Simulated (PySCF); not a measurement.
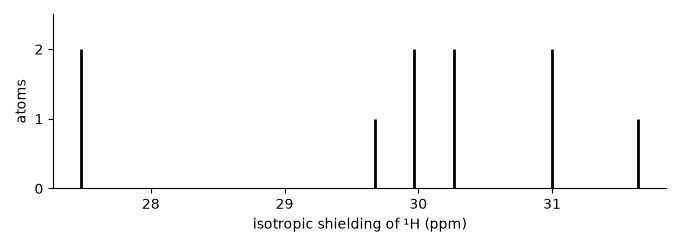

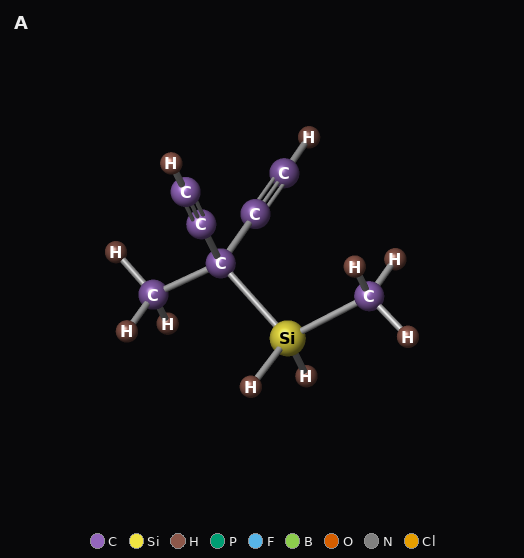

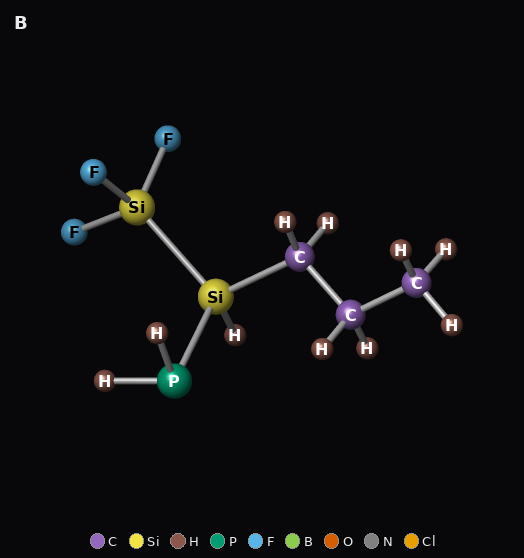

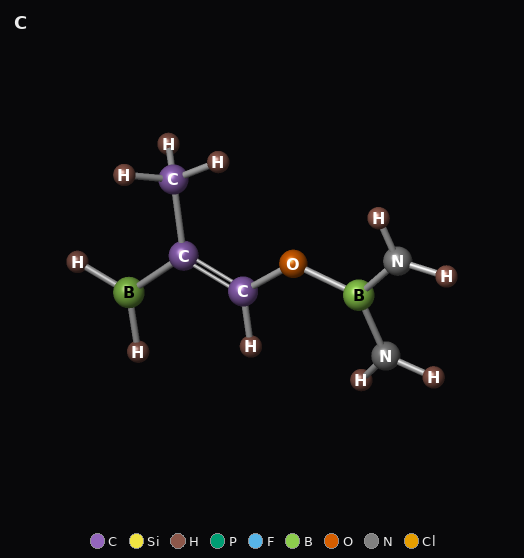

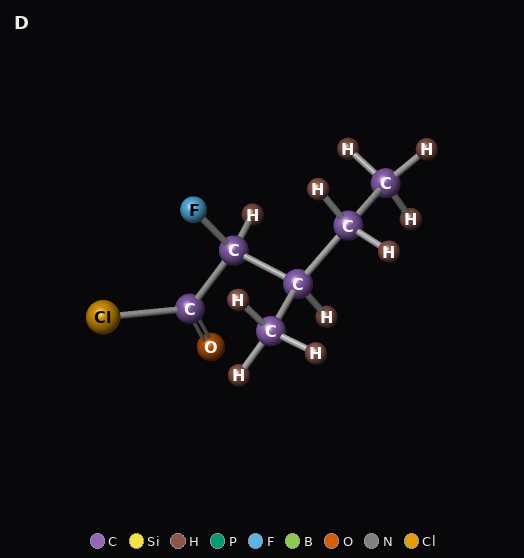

The sticks are computed shieldings of one of the molecules, for one fixed geometry (GFN2-xTB) with near-equal lines merged to their mean. Low shielding means a high chemical shift. Method: GIAO PBE0/pcSseg-1 NMR shielding, non-relativistic, gas phase (PySCF 2.14.0).

### Which molecule gives this pattern?

A, `C#CC(C)(C#C)[SiH2]C`. Its 10 H atoms give lines at 27.48 (2 atoms), 29.67, 29.96 (2 atoms), 30.27 (2 atoms), 31.00 (2 atoms), 31.65 ppm.

The geometry is semi-empirical. Around B, P, Si such bond lengths and angles can be off by a tenth of an ångström or more and by several degrees, and values that hang on the shape move with them.

Timing: 4 timed runs behind this (PBE0/pcSseg-1 NMR shielding; inputs of 18 to 19 atoms) took 31 to 83 s of wall time each, on one thread of Arm Neoverse N1 or Arm Neoverse V2. The hosts were shared with other jobs.
